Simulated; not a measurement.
# CH7NOSSi: what the fields show

```yaml
atoms:
  - { symbol: C, position_ang: [-1.8753, 1.2158, -0.3730] }
  - { symbol: S, position_ang: [-1.4004, -0.5552, -0.2143] }
  - { symbol: Si, position_ang: [0.7366, -0.4436, -0.1592] }
  - { symbol: N, position_ang: [1.3481, -1.8822, 0.5505] }
  - { symbol: O, position_ang: [1.0422, 0.9462, 0.7177] }
  - { symbol: H, position_ang: [-1.7000, 1.5822, -1.3946] }
  - { symbol: H, position_ang: [-2.9496, 1.2769, -0.1515] }
  - { symbol: H, position_ang: [-1.3128, 1.8255, 0.3446] }
  - { symbol: H, position_ang: [1.3959, -0.3566, -1.4954] }
  - { symbol: H, position_ang: [1.8851, -2.5506, 0.0090] }
  - { symbol: H, position_ang: [0.9354, -2.2983, 1.3790] }
  - { symbol: H, position_ang: [1.9717, 1.1846, 0.8211] }
```

Level of theory: RKS B3LYP-D4/def2-SVP.

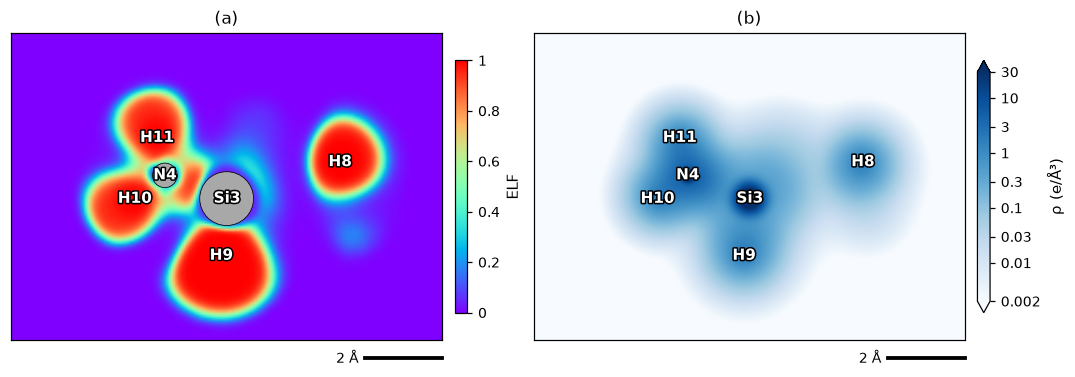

Figure 1. (a) electron localisation function; (b) electron density on the plane of atoms N4, Si3 and H9. Grey discs cover the atomic cores in the ELF map.

Question: Describe what can be read from this map.

Answer: The section cuts through Si, N and H sites.
Si–N (1.72 Å): ρ is about 1.1 e/Å³ halfway; the ELF peaks at about 0.90 between the atoms (a polar covalent bond).
N–H (1.01 Å): ρ at the midpoint is about 2.7 e/Å³; the ELF climbs to about 1 towards the hydrogen, as it does in any bond to H: a covalent bond by its length.

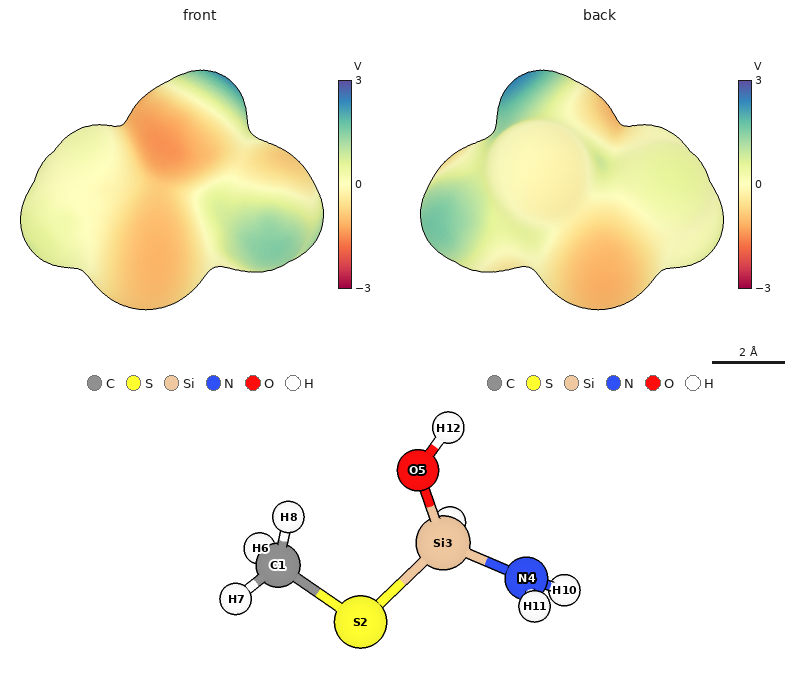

Figure 2. The electrostatic potential painted on the density surface at 0.002 e/bohr³, seen from the front and from behind; the colour scale runs from red (negative) to blue (positive). The bare structure is drawn below in the same view.

Question: Where is the surface potential most negative and most positive?

Answer: The most negative region (about −1.4 V) lies over O5, the most positive (about +2.3 V) over H12. O5 is a likely acceptor of a hydrogen bond.

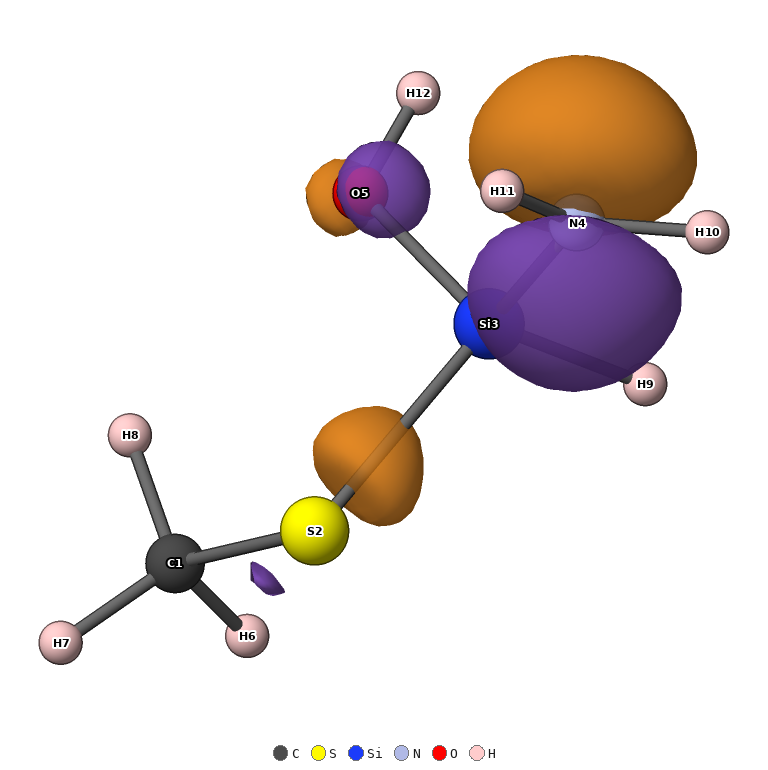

Figure 3. The HOMO−1 at ±0.2 Å⁻³ᐟ² (orange and purple are the two phases), seen at an oblique angle.

Question: Describe this orbital and give its energy.

Answer: It lies mainly on N4 (about 65 %) and S2 (about 10 %). Its energy is −7.11 eV.

The B3LYP-D4/def2-SVP relaxation behind this (12 atoms in its input) took 49 s of wall time on 2 threads of Arm Neoverse V2, with a peak memory of 0.26 GiB. The command was `dft run input.yaml --threads 2 --pin off --max-ram 3072MiB --backend cpu --events-out ev --progress --plain --runs-dir out`. The host was shared, and the program was a development build.
